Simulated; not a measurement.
## Gaps and decay in ZnCl2/SnS2 stacks

Aim: gap, minibands and decay constants of ZnCl2/SnS2 superlattices of several periods. The crystals are ZnCl2 1T layers and SnS2 1T layers, on a common net of side 3.68 Å (+2.2 % and +0.0 % against typed lattice constants near PBE's). Layer spacings come from each crystal relaxed along the normal on that net, and the joins take the mean spacing. The stacks are then relaxed. The first steps treat the bulk crystals alone.

Main program and level: unnamed code; PBE+D3(BJ) DFT, plane waves, PAW files, in the first sound run; inputs show where later runs differ.

### 1. The structure

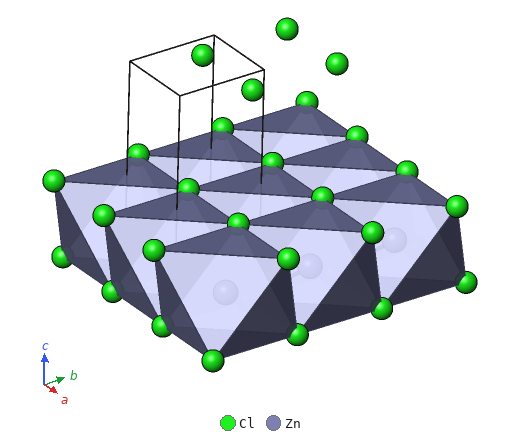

Start, viewed slightly off an axis; chlorine green, zinc blue. 2×2×1 cells are drawn. Bonds to atoms that aren't drawn are left out. Some periodic images of atoms are drawn too.

### 2. Relaxing along the normal, strain 0.0222, crystal ZnCl2 1T layers

The crystal is held to the common net and relaxed along the normal.

input.yaml

```yaml
crystal:
  lattice:
    - [3.68, 0.0, 0.0]
    - [-1.84, 3.1869734859, 0.0]
    - [0.0, 0.0, 5.9]
  atoms:
    - { symbol: Cl, position: [0.3333333333, 0.6666666667, 0.0] }
    - { symbol: Zn, position: [0.0, 0.0, 0.2288135593] }
    - { symbol: Cl, position: [0.6666666667, 0.3333333333, 0.4576271186] }
kpoints:
  mp_grid: { grid: [8, 8, 4] }
scf:
  occupations: { method: fixed }
  max_iter: 120
hamiltonian:
  xc: pbe
  dispersion: d3bj
output: {}
relax:
  f_tol: 0.01
  max_steps: 40
  cell: { fix: [a, b, angles] }
```

The run is started by

```
$ dft run input.yaml --threads 4 --pin off --max-ram 8192MiB --backend cpu --events-out ev --progress --plain --runs-dir out
```

Numbers of over 12 decimals in the logs are rounded to 6 here.

The program printed:

```text
Engine: dft, aarch64-unknown-linux-gnu
Pseudopotentials: kind: paw
Pseudopotential: Cl, paw, valence charge 7, recommended cutoff 420 eV (normal), Cl.paw
Pseudopotential: Zn, paw, valence charge 12, recommended cutoff 420 eV (normal), Zn.paw
Functional definition: PBE
  parameter kappa = 0.804
  parameter beta = 0.066725
  exchange = pbe_x(kappa = kappa, mu = beta*pi^2/3)
  correlation = pbe_c(beta = beta)
Crystal: 3 atoms, lattice volume = 69.196 Å³
Basis set: ecut = 420 eV, 1387 PW (Γ), exchange–correlation on 50×50×80 points (8 copies of the dense FFT grid, shifted against one another)
Bands: 17, of which v1, the nominal top of the filled ones, is band 13 counted from 1 (12 counted from 0)
Symmetry: 12 space group operations
Space group: P-3m1 (ITA 164), of the structure as read, at distance tolerance 4.1e-5 Å
k-points: 35 of 256
Non-local potential: Cl, projectors of the file, l = 0: 2, l = 1: 2, l = 2: 2
Non-local potential: Zn, projectors of the file, l = 0: 2, l = 1: 2, l = 2: 3, l = 3: 1
PAW form: soft (Blöchl's): semilocal exchange-correlation on the pseudo side does not see the compensation charge
PAW one-centre angular grid: Cl, 110 points (default); XC on 64 Gauss nodes
PAW one-centre angular grid: Zn, 590 points (default); XC on 64 Gauss nodes
Initial density: superposition of atomic densities (neutral atoms: chi_scale 0, normalization atom), corrected by the library's trained network
Initial wavefunctions: pseudopotential atomic-orbital guess
Functional: x = pbe(κ = 0.804, μ = 0.219515), c = pbe(β = 0.066725)
SCF iter   1: F=—  HF=-5481.904763 eV  |F-HF|=—  |Δ(HF+E_count)|=         —  Δρ=1.02e-3  dr2=8.88e-4  ethr=1.77e-3  ⟨swp⟩=4.9  Hψ=2881  notcnv=0  defer=67
preconditioner: auto → Resta (q_TF=auto, 2.318 Å⁻¹)  ε∞=4.4  [insulator: Δε(μ)=3.909 eV  Ē_g=12.339 eV  n_scr=22 (ndim 8)  ℏωp=22.8 eV  f_vac=0.111  ε∞_Penn≈4.4]
SCF iter   2: F=—  HF=-5481.904393 eV  |F-HF|=—  |Δ(HF+E_count)|=   3.70e-4  Δρ=4.24e-4  dr2=1.64e-4  ethr=3.42e-6  ⟨swp⟩=2.0  Hψ=1398  notcnv=0  defer=69
SCF iter   3: F=—  HF=-5481.904377 eV  |F-HF|=—  |Δ(HF+E_count)|=   1.52e-5  Δρ=2.90e-4  dr2=6.63e-5  ethr=6.30e-7  ⟨swp⟩=2.0  Hψ=977  notcnv=0  defer=67
SCF iter   4: F=—  HF=-5481.904383 eV  |F-HF|=—  |Δ(HF+E_count)|=   5.76e-6  Δρ=1.06e-4  dr2=7.07e-6  ethr=2.55e-7  ⟨swp⟩=2.0  Hψ=1022  notcnv=0  defer=43
SCF iter   5: F=—  HF=-5481.904382 eV  |F-HF|=—  |Δ(HF+E_count)|=   1.08e-6  Δρ=5.11e-5  dr2=2.11e-6  ethr=2.72e-8  ⟨swp⟩=2.3  Hψ=888  notcnv=0  defer=42
SCF iter   6: F=—  HF=-5481.904383 eV  |F-HF|=—  |Δ(HF+E_count)|=   6.78e-7  Δρ=1.65e-5  dr2=2.54e-7  ethr=8.11e-9  ⟨swp⟩=2.0  Hψ=1035  notcnv=0  defer=50
SCF iter   7: F=-5481.904383 eV  HF=-5481.904383 eV  |F-HF|=5.77e-9  |Δ(HF+E_count)|=   3.12e-8  Δρ=1.66e-6  dr2=2.84e-9  ethr=3.85e-10  ⟨swp⟩=4.0  Hψ=2096  notcnv=0
SCF 1 converged in 7 iterations: F = -5481.904383 eV  dr2 = 2.84e-9
  greatest PAW one-centre occupation: 0.990 electrons in one spin orbital (limit 2), on the Zn atom at site 1 (counted from 0), in its partial waves of l = 2
relax step   1: F+E_penalty+E_count = -5481.90438274 eV  Δ(F+E_penalty+E_count) = +0.000e0 eV  max|allowed force component| = 1.537e-1 eV/Å  Δτ_max = 0.0000 Å  P = -2.877 GPa  Ω = 69.196 Å³  fix = [a, b, alpha, beta, gamma]  reactions: a -3.618, b -3.618 GPa  (7 SCF iters, dr2 threshold 1.00e-7 eV, accepted)
Crystal: 3 atoms, lattice volume = 68.411 Å³
Basis set: ecut = 420 eV, 1363 PW (Γ), exchange–correlation on 50×50×80 points (8 copies of the dense FFT grid, shifted against one another)
Initial density: handed on by an earlier stage of this run
Initial wavefunctions: those handed on with the density
iter 1 solved again at ethr=1.76e-6 eV; its pass at ethr=3.10e-3 eV (dr2=4.57e-4 eV) is discarded
SCF iter   1: F=—  HF=-5481.910244 eV  |F-HF|=—  |Δ(HF+E_count)|=         —  Δρ=9.52e-4  dr2=4.71e-4  ethr=1.76e-6  ⟨swp⟩=2.1  Hψ=3426  notcnv=0  defer=35
automatic band count: iteration 1 solves 16 bands in place of 17: the levels show a gap, and the empty bands left out lie too high to hold charge; the band table lists the bands solved (type scf.n_extra_bands for more)
preconditioner: auto → Resta (q_TF=auto, 2.322 Å⁻¹)  ε∞=4.7  [insulator: Δε(μ)=3.937 eV  Ē_g=11.840 eV  n_scr=22 (ndim 8)  ℏωp=22.9 eV  f_vac=0.109  ε∞_Penn≈4.7]
SCF iter   2: F=—  HF=-5481.910139 eV  |F-HF|=—  |Δ(HF+E_count)|=   1.05e-4  Δρ=5.06e-4  dr2=1.15e-4  ethr=1.76e-6  ⟨swp⟩=2.0  Hψ=795  notcnv=0  defer=30
SCF iter   3: F=—  HF=-5481.910127 eV  |F-HF|=—  |Δ(HF+E_count)|=   1.25e-5  Δρ=2.22e-4  dr2=3.73e-5  ethr=4.42e-7  ⟨swp⟩=2.7  Hψ=1088  notcnv=0  defer=14
SCF iter   4: F=—  HF=-5481.910122 eV  |F-HF|=—  |Δ(HF+E_count)|=   4.70e-6  Δρ=7.52e-5  dr2=2.80e-6  ethr=1.43e-7  ⟨swp⟩=2.0  Hψ=937  notcnv=0  defer=18
SCF iter   5: F=-5481.910124 eV  HF=-5481.910124 eV  |F-HF|=1.32e-7  |Δ(HF+E_count)|=   2.07e-6  Δρ=9.42e-6  dr2=7.22e-8  ethr=1.15e-9  ⟨swp⟩=3.1  Hψ=2552  notcnv=0
SCF 2 converged in 5 iterations: F = -5481.910124 eV  dr2 = 7.22e-8
relax step   2: F+E_penalty+E_count = -5481.91012423 eV  Δ(F+E_penalty+E_count) = -5.741e-3 eV  max|allowed force component| = 2.280e-2 eV/Å  Δτ_max = 0.0109 Å  P = -2.138 GPa  Ω = 68.411 Å³  energy of the carried Pulay correction = +2.131e-4 eV  fix = [a, b, alpha, beta, gamma]  reactions: a -3.072, b -3.072 GPa  (5 SCF iters, dr2 threshold 3.00e-7 eV, accepted)
Crystal: 3 atoms, lattice volume = 67.476 Å³
Basis set: ecut = 420 eV, 1339 PW (Γ), exchange–correlation on 50×50×80 points (8 copies of the dense FFT grid, shifted against one another)
iter 1 solved again at ethr=5.11e-6 eV; its pass at ethr=3.10e-3 eV (dr2=1.33e-3 eV) is discarded
SCF iter   1: F=—  HF=-5481.912455 eV  |F-HF|=—  |Δ(HF+E_count)|=         —  Δρ=1.20e-3  dr2=1.29e-3  ethr=5.11e-6  ⟨swp⟩=2.0  Hψ=3518  notcnv=0  defer=35
automatic band count: iteration 1 solves 16 bands in place of 17: the levels show a gap, and the empty bands left out lie too high to hold charge; the band table lists the bands solved (type scf.n_extra_bands for more)
preconditioner: auto → Resta (q_TF=auto, 2.327 Å⁻¹)  ε∞=4.8  [insulator: Δε(μ)=3.883 eV  Ē_g=11.859 eV  n_scr=22 (ndim 8)  ℏωp=23.0 eV  f_vac=0.095  ε∞_Penn≈4.8]
SCF iter   2: F=—  HF=-5481.912139 eV  |F-HF|=—  |Δ(HF+E_count)|=   3.16e-4  Δρ=4.68e-4  dr2=1.73e-4  ethr=4.98e-6  ⟨swp⟩=2.0  Hψ=1012  notcnv=0  defer=35
SCF iter   3: F=—  HF=-5481.912092 eV  |F-HF|=—  |Δ(HF+E_count)|=   4.76e-5  Δρ=2.58e-4  dr2=5.72e-5  ethr=6.65e-7  ⟨swp⟩=2.0  Hψ=943  notcnv=0  defer=26
SCF iter   4: F=—  HF=-5481.912079 eV  |F-HF|=—  |Δ(HF+E_count)|=   1.21e-5  Δρ=9.50e-5  dr2=6.29e-6  ethr=2.20e-7  ⟨swp⟩=2.0  Hψ=942  notcnv=0  defer=27
SCF iter   5: F=—  HF=-5481.912082 eV  |F-HF|=—  |Δ(HF+E_count)|=   2.88e-6  Δρ=2.00e-5  dr2=4.12e-7  ethr=2.42e-8  ⟨swp⟩=2.0  Hψ=949  notcnv=0  defer=30
SCF iter   6: F=-5481.912083 eV  HF=-5481.912083 eV  |F-HF|=5.33e-8  |Δ(HF+E_count)|=   4.39e-7  Δρ=6.23e-6  dr2=2.82e-8  ethr=7.09e-10  ⟨swp⟩=4.9  Hψ=2160  notcnv=0
SCF 3 converged in 6 iterations: F = -5481.912083 eV  dr2 = 2.82e-8
relax step   3: F+E_penalty+E_count = -5481.91208284 eV  Δ(F+E_penalty+E_count) = -1.959e-3 eV  max|allowed force component| = 2.120e-2 eV/Å  Δτ_max = 0.0163 Å  P = -2.047 GPa  Ω = 67.476 Å³  energy of the carried Pulay correction = +4.704e-4 eV  fix = [a, b, alpha, beta, gamma]  reactions: a -3.039, b -3.039 GPa  (6 SCF iters, dr2 threshold 1.84e-7 eV, accepted)
[...]
relax step   4: F+E_penalty+E_count = -5481.91267428 eV  Δ(F+E_penalty+E_count) = -5.914e-4 eV  max|allowed force component| = 4.583e-4 eV/Å  Δτ_max = 0.0155 Å  P = -2.023 GPa  Ω = 66.732 Å³  energy of the carried Pulay correction = +6.775e-4 eV  fix = [a, b, alpha, beta, gamma]  reactions: a -3.057, b -3.057 GPa  (6 SCF iters, dr2 threshold 2.81e-8 eV, accepted)
[...]
relax step   5: F+E_penalty+E_count = -5481.91265139 eV  Δ(F+E_penalty+E_count) = +2.289e-5 eV  max|allowed force component| = 1.416e-4 eV/Å  Δτ_max = 0.0024 Å  P = -2.046 GPa  Ω = 66.874 Å³  energy of the carried Pulay correction = +6.379e-4 eV  fix = [a, b, alpha, beta, gamma]  reactions: a -3.068, b -3.068 GPa  (8 SCF iters, accepted)
Initial wavefunctions: pseudopotential atomic-orbital guess (no wavefunctions were taken with the density)
iter 1 solved again at ethr=2.64e-7 eV; its pass at ethr=3.10e-3 eV (dr2=6.85e-5 eV) is discarded
SCF iter   1: F=—  HF=-5481.912090 eV  |F-HF|=—  |Δ(HF+E_count)|=         —  Δρ=5.09e-5  dr2=4.57e-7  ethr=2.64e-7  ⟨swp⟩=2.3  Hψ=4306  notcnv=0  defer=70
preconditioner: auto → Resta (q_TF=auto, 2.331 Å⁻¹)  ε∞=4.5  [insulator: Δε(μ)=3.857 eV  Ē_g=12.435 eV  n_scr=22 (ndim 8)  ℏωp=23.2 eV  f_vac=0.086  ε∞_Penn≈4.5]
SCF iter   2: F=—  HF=-5481.912082 eV  |F-HF|=—  |Δ(HF+E_count)|=   7.36e-6  Δρ=6.59e-5  dr2=1.39e-6  ethr=1.76e-9  ⟨swp⟩=2.0  Hψ=1021  notcnv=0  defer=61
SCF iter   3: F=—  HF=-5481.912082 eV  |F-HF|=—  |Δ(HF+E_count)|=   4.24e-8  Δρ=1.38e-5  dr2=4.68e-8  ethr=1.76e-9  ⟨swp⟩=2.0  Hψ=976  notcnv=0  defer=61
SCF iter   4: F=—  HF=-5481.912082 eV  |F-HF|=—  |Δ(HF+E_count)|=   6.05e-8  Δρ=1.80e-6  dr2=5.76e-10  ethr=1.80e-10  ⟨swp⟩=2.0  Hψ=975  notcnv=0  defer=61
SCF iter   5: F=—  HF=-5481.912082 eV  |F-HF|=—  |Δ(HF+E_count)|=   5.23e-9  Δρ=4.45e-7  dr2=7.68e-11  ethr=2.21e-12  ⟨swp⟩=2.0  Hψ=1001  notcnv=0  defer=61
SCF iter   6: F=-5481.912082 eV  HF=-5481.912082 eV  |F-HF|=1.09e-11  |Δ(HF+E_count)|=  1.16e-10  Δρ=1.14e-7  dr2=3.29e-12  ethr=1.00e-12  ⟨swp⟩=6.0  Hψ=2801  notcnv=0
SCF 6 converged in 6 iterations: F = -5481.912082 eV  dr2 = 3.29e-12
relax step   6: F+E_penalty+E_count = -5481.91208240 eV  Δ(F+E_penalty+E_count) = +5.690e-4 eV  max|allowed force component| = 2.584e-4 eV/Å  Δτ_max = 0.0000 Å  P = -2.047 GPa  Ω = 66.874 Å³  fix = [a, b, alpha, beta, gamma]  reactions: a -3.067, b -3.067 GPa  stress off target by 7.37e-3 GPa on what of the cell is left free  SCF on the basis re-selected at this cell (its energy is not comparable with the rows above)  (6 SCF iters)
basis re-selected at this cell: Δ(F+E_penalty+E_count) = +5.690e-4 eV, ΔP = -0.002 GPa vs the last step (what re-selecting the basis moved, of the pressure what is left beyond the Pulay correction that the steps carried, after the strain that the cell walked since its last selection, with what the two solves' SCF thresholds leave and, on support functions, any second-order correction that the steps lacked; it is no m [...]
SCF converged after 6 iterations
Free energy (F): -5481.912082 eV
Harris-Foulkes:  -5481.912082 eV  (|F-HF|=1.09e-11)
Internal energy: -5481.912082 eV  (E = F + TS)
E sigma→0 (E₀):  -5481.912082 eV
Fermi energy:    2.629106 eV
--- Per-component energies (eV) ---
  E_band       = -51.688240
  E_kinetic    = 451.806071
  E_local      = -2728.211075  (includes V_loc(G=0)·N_el)
  E_nonlocal   = 676.620892
  E_hartree    = 1120.760883
  E_xc         = -349.352638
  E_vxc        = -293.390304  (∫ρ·V_xc dr)
  E_paw        = -3151.894734  (= ΣΔE_a)
  E_vpaw       = -400.035432  (= ΣTr[D̂ρ^β])
  E_aug_tail   = -0.000192  (compensation charges beyond the density's cutoff)
  E_ewald      = -1500.967846
  E_disp       = -0.673443  (pairwise vdW)
  E_smearing   = -0.000000  (= −TS)
  E_closure    = 0.000000  (closes the sum)
  Σ components = -5481.912082   (vs F -5481.912082, Δ=0.00e0)
--- Forces (eV/Å), atoms counted from 1 ---
  atom   1  Cl    -0.00000000     0.00000000    -0.00025844
  atom   2  Zn    -0.00000000    -0.00000000     0.00000000
  atom   3  Cl     0.00000000    -0.00000000     0.00025844
  max |Σ_I F_I| component: 5.42e-20 eV/Å
--- Stress (GPa, compression-positive) ---
       -3.067488       0.000000       0.000000
        0.000000      -3.067488      -0.000000
       -0.000000       0.000000      -0.007370
  P = ⅓ Tr σ = -2.0474 GPa (-20.474 kbar)
--- Relaxed structure (5 steps of the walk, 5 accepted, 1 SCFs on fresh bases) ---
  F+E_penalty+E_count = -5481.91208240 eV   max|allowed force component| = 2.584e-4 eV/Å   (the final SCF, on the basis selected at the relaxed cell)
  cell:  # Å, volume = 66.8740 Å³
    - [3.680000, 0, 0]
    - [-1.840000, 3.186973, 0]
    - [0, 0, 5.702048]
  atoms:
    - { symbol: Cl, position: [0.333333, 0.666667, -0.00313007] }
    - { symbol: Zn, position: [0, 0, 0.2288135593] }
    - { symbol: Cl, position: [0.666667, 0.333333, 0.460757] }
```

Wall time 3 s (4 threads of Arm Neoverse V2, shared host); peak memory 0.38 GiB; 11 s of CPU time.

Step by step:

| step | energy less that of the first step (eV) | largest force component (eV/Å) | pressure (GPa) | volume (Å³) |
| --- | --- | --- | --- | --- |
| 1 | 0.0000 | 0.1537 | -2.88 | 69.20 |
| 2 | -0.0057 | 0.0228 | -2.14 | 68.41 |
| 3 | -0.0077 | 0.0212 | -2.05 | 67.48 |
| 4 | -0.0083 | 0.0005 | -2.02 | 66.73 |
| 5 | -0.0083 | 0.0001 | -2.05 | 66.87 |
| 6* | -0.0077 | 0.0003 | -2.05 | 66.87 |

Relaxation steps marked * repeat the geometry before them on a plane-wave basis chosen anew for their cell, so energy and pressure can jump there.

The run keeps the 12 symmetry operations that it works with, so distortions that break them were not tested.

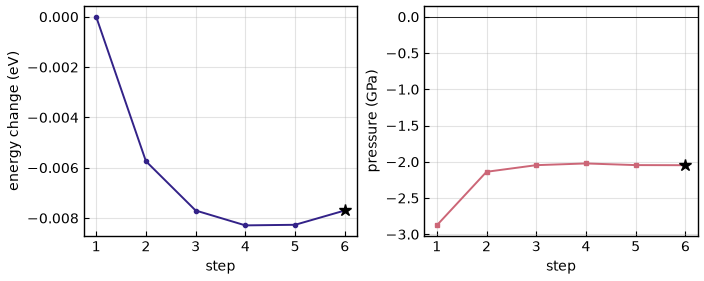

Energy and pressure along the relaxation. Stars mark steps on a basis chosen anew.

```csv
"conventional cell, symmetrised",before,after,change
a (Å),3.680,3.680,-0.0 %
b (Å),3.680,3.680,-0.0 %
c (Å),5.900,5.702,-3.4 %
volume (Å³/atom),23.07,22.29,-3.4 %
```

The atoms that moved most (Å, as changes of fractional coordinates times the final cell):

```
atom     dx     dy      dz  length
 Cl1  0.000  0.000  -0.018   0.018
 Cl3  0.000  0.000   0.018   0.018
```

The relaxed structure:

```xyz
3
Lattice="3.6800 0.0000 0.0000 -1.8400 3.1870 0.0000 0.0000 0.0000 5.7020" Properties=species:S:1:pos:R:3 pbc="T T T"
Cl    0.0000    2.1246   -0.0178
Zn    0.0000    0.0000    1.3047
Cl    1.8400    1.0623    2.6273
```

This step gave:

- free energy: -5481.9121 eV
- Fermi energy: 2.629 eV
- pressure: -2.047 GPa

The relaxation ends with a largest force component of 2.6e-4 eV/Å.

### 3. The bulk crystal and its band edges, strain 0.0222, crystal ZnCl2 1T layers

This step: PBE DFT, plane waves, PAW files.

The band edges of this cell are searched, off the mesh as well.

input.yaml

```yaml
crystal:
  lattice:
    - [3.68, 0.0, 0.0]
    - [-1.84, 3.1869734859, 0.0]
    - [0.0, 0.0, 5.7020480046]
  atoms:
    - { symbol: Cl, position: [0.3333333333, 0.6666666667, -0.0031300726] }
    - { symbol: Zn, position: [0.0, 0.0, 0.2288135593] }
    - { symbol: Cl, position: [0.6666666667, 0.3333333333, 0.4607571912] }
kpoints:
  mp_grid: { grid: [8, 8, 4] }
  band_path: { path: [VBM, CBM], npoints: 24 }
scf:
  occupations: { method: fixed }
  max_iter: 120
hamiltonian:
  xc: pbe
output:
  eigenvalues: true
checkpoint:
  write: ZnCl2.run
  compress: false
  write_wavefunctions: false
```

The program printed:

```text
[...]
Crystal: 3 atoms, lattice volume = 66.874 Å³
Basis set: ecut = 420 eV, 1339 PW (Γ)
Bands: 17, of which v1, the nominal top of the filled ones, is band 13 counted from 1 (12 counted from 0)
Symmetry: 12 space group operations
[...]
k-points: 35 of 256
[...]
SCF iter   1: F=—  HF=-5481.238991 eV  |F-HF|=—  |Δ(HF+E_count)|=         —  Δρ=1.09e-3  dr2=5.98e-4  ethr=1.77e-3  ⟨swp⟩=4.9  Hψ=2864  notcnv=0  defer=67
[...]
SCF iter   8: F=-5481.238702 eV  HF=-5481.238702 eV  |F-HF|=6.71e-9  |Δ(HF+E_count)|=   3.76e-8  Δρ=3.34e-6  dr2=9.61e-9  ethr=3.85e-10  ⟨swp⟩=5.8  Hψ=2182  notcnv=0
SCF 1 converged in 8 iterations: F = -5481.238702 eV  dr2 = 9.61e-9
[...]
NSCF: frozen V_eff on 34 k-points
[...]
SCF converged after 8 iterations
Free energy (F): -5481.238702 eV
[...]
Internal energy: -5481.238702 eV  (E = F + TS)
E sigma→0 (E₀):  -5481.238702 eV
Fermi energy:    2.629181 eV
[...]
--- Band table (eV; the first three rows and the last of 35) ---
  k-point 0: bands = [... 9 lower, 2.0732, 2.3724, 2.3724, 2.6292, 6.4864, 8.9556, 11.5429, 11.5429]
  k-point 1: bands = [... 9 lower, 2.0296, 2.0755, 2.4220, 2.4220, 6.9666, 8.9782, 11.4424, 11.4424]
  k-point 2: bands = [... 9 lower, 1.9949, 1.9949, 2.4626, 2.4626, 7.4355, 8.9679, 11.3510, 11.3510]
  k-point 34: bands = [... 9 lower, 0.0967, 0.6957, 2.4594, 2.5404, 8.0083, 11.0682, 11.3699, 12.2884]
```

Wall time 1.6 s (4 threads); peak memory 0.34 GiB; 5.7 s of CPU time.

Reading the cycles: dr2 is the Hartree energy of the density residual (eV), the measure of convergence; HF is the Harris–Foulkes estimate of the energy, which meets the free energy F at convergence.

Numbers from this step:

```
free energy         : -5481.2387 eV
gap on the k-mesh   : 3.857 eV
gap on path         : 3.857 eV, by band count; negative where bands overlap
edge places on path : 0, 0 1/A along the path
```

Levels at VBM (eV): -5.05, -5.05, -5.00, -4.63, -4.63, -3.20, -0.56, -0.56, -0.26, -0.26, 0.00, 3.86, 6.33.

The searched edges give 3.86 eV, as on the mesh.

(Continued in part 2 of 5.)

[Logs are printed without paths, hosts, clocks, repeated set-up lines and the standing remarks that a program may print on its own settings, such as how far it seeks lower states.]

[Hosts, paths, dates, database ids (printed as entryN), source tags and the programs' standing remarks are cut or masked in the printed files.]
